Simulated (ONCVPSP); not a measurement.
**Pseudopotential generation, with input and output: Cs**

System: caesium (Cs, Z = 55), core [Xe], reference valence 6s1, valence charge 1.
Method: ONCV potential, PBE, scalar-relativistic, made with ONCVPSP 4.0.1.

### Input file
```
# ATOM AND REFERENCE CONFIGURATION
# atsym  z   nc   nv     iexc    psfile
  Cs 55.00   11    1        4      upf
#
#   n    l    f
    1    0    2.00
    2    0    2.00
    2    1    6.00
    3    0    2.00
    3    1    6.00
    3    2   10.00
    4    0    2.00
    4    1    6.00
    4    2   10.00
    5    0    2.00
    5    1    6.00
    6    0    1.00
#
# PSEUDOPOTENTIAL AND OPTIMIZATION
# lmax
    2
#
#   l,   rc,      ep,       ncon, nbas, qcut
    0    4.00    0.00    4    9    1.70
    1    3.90    0.33    4    9    2.40
    2    3.15    0.12    4    7    3.00
#
# LOCAL POTENTIAL
# lloc, lpopt,  rc(5),   dvloc0
    4    1    2.90    0.00
#
# VANDERBILT-KLEINMAN-BYLANDER PROJECTORs
# l, nproj, debl
    0    2    1.40
    1    3    3.70
    2    2    3.20
#
# MODEL CORE CHARGE
# icmod, fcfact, rcfact
    1    0.65    0.00
#
# LOG DERIVATIVE ANALYSIS
# epsh1, epsh2, depsh
   -2.00    5.00    0.02
#
# OUTPUT GRID
# rlmax, drl
    6.00    0.01
#
# TEST CONFIGURATIONS
# ncnf
    2
# nvcnf
#   n    l    f
    1
    6    0    0.50
#
    2
    6    0    0.00
    6    1    1.00
#
```

Launched with:
```bash
oncvpsp.x < Cs.dat > Cs.out
```

### The program's output (extracts)
```
ONCVPSP  (Optimized Norm-Conservinng Vanderbilt PSeudopotential)
scalar-relativistic version 4.0.1

#   n    l    f        energy (Ha)
    1    0    2.00    -1.3156316E+03
    2    0    2.00    -2.0636953E+02
    2    1    6.00    -1.8511681E+02
    3    0    2.00    -4.2903086E+01
    3    1    6.00    -3.6064756E+01
    3    2   10.00    -2.6030661E+01
    4    0    2.00    -8.0956195E+00
    4    1    6.00    -5.9097140E+00
    4    2   10.00    -2.7285956E+00
    5    0    2.00    -9.8238832E-01
    5    1    6.00    -4.9678609E-01
    6    0    1.00    -7.6670109E-02

Reference configufation results
  iterations    27
  all-electron total energy (Ha)   -7.78693031D+03

Begin loop to  construct optimized pseudo wave functions
and semi-local pseudopoentials for all angular momenta

   Wellstate for l =  0  n =  9
     eigenvalue =   1.3233
     asymptotic potential =   1.8233
     half-point radius =  8.1010

Calculating optimized projector #   1

 for l=   0

    Fraction of norm inside rc  0.206990
    Optimizing pswf for qcut=   1.70 a_B^-1,  ecut=   1.44 Ha
    Residual kinetic energy error=  4.74D-05 Ha
 ERROR pspot:  first pseudo wave function has node,          program will stop
 ERROR pspot: try changing psp parameters for this l
```

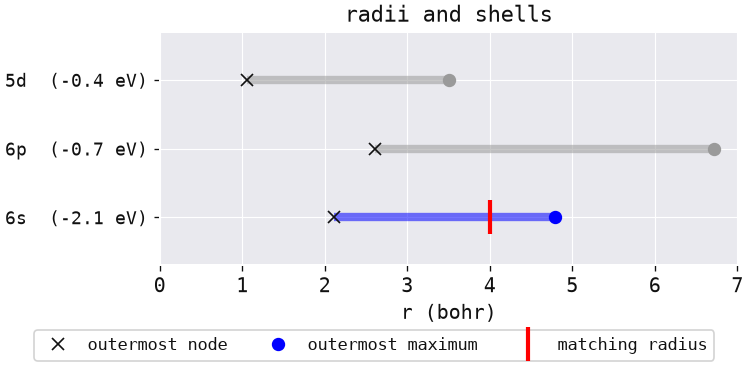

Figure 1. Outer shells of the all-electron reference atom: each bar runs from the outermost node (or the nucleus) to the outermost maximum of u(r); the tick is the radius chosen for the pseudo-wave. Shells without a tick have no pseudo-wave of their own. Levels, nodes and maxima are from ld1.x, scalar-relativistic.

- Radii against the shells: 6s: 4.00 bohr, between node and maximum.

### Outcome

| quantity | value |
| --- | --- |
| outcome | ended with an error |
| hardware | 1 CPU thread, shared host |
| wall time | 0.72 s |

### Diagnosis

The generator stopped with the message “ERROR pspot: first pseudo wave function has node, program will stop”. In words: the optimised pseudo-wave of the first projector has a node, so the radial equation cannot be inverted for a potential. It was at work on the s channel when it stopped.
